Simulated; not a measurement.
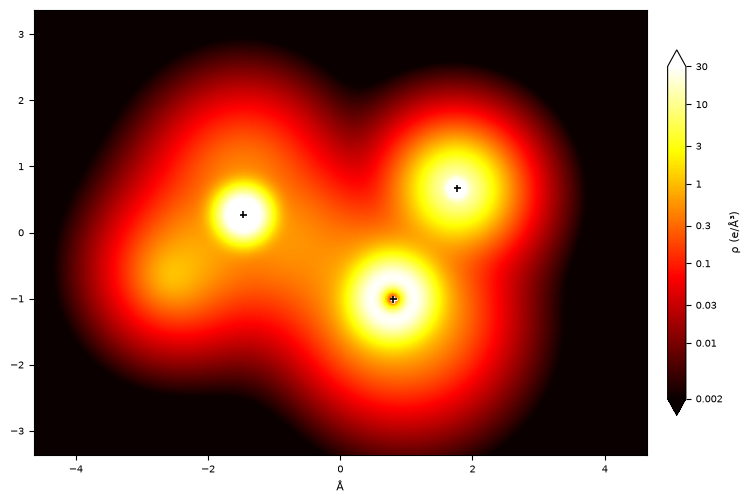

The electron density on a plane through atoms (crosses mark nuclei in the plane).

Method: isolated molecule in a Gaussian basis; Kohn-Sham density functional theory, functional PBE0.

Candidates:
A. F₂H₃SbSi (SMILES [F][Sb]([F])[SiH3])
B. AlH₅NOSb (SMILES [NH2][AlH][O][SbH2])
C. CH₃CdFS (SMILES C[S][Cd][F])

**Which system is this?**

Candidate A: F₂H₃SbSi on the plane of atoms F1, Sb3 and Si4, which holds F, Sb and Si. Sb–F (1.94 Å): ρ at the midpoint is about 0.81 e/Å³. Si–Sb (2.61 Å): ρ at the midpoint is about 0.54 e/Å³.

Time and hardware: 3 timed runs behind this took 3.3 to 9 s of wall time each, on 2 threads of Intel Xeon 6975P-C (Granite Rapids) or Intel Xeon Platinum 8259CL (Skylake/Cascade Lake). Shared hosts; development build.
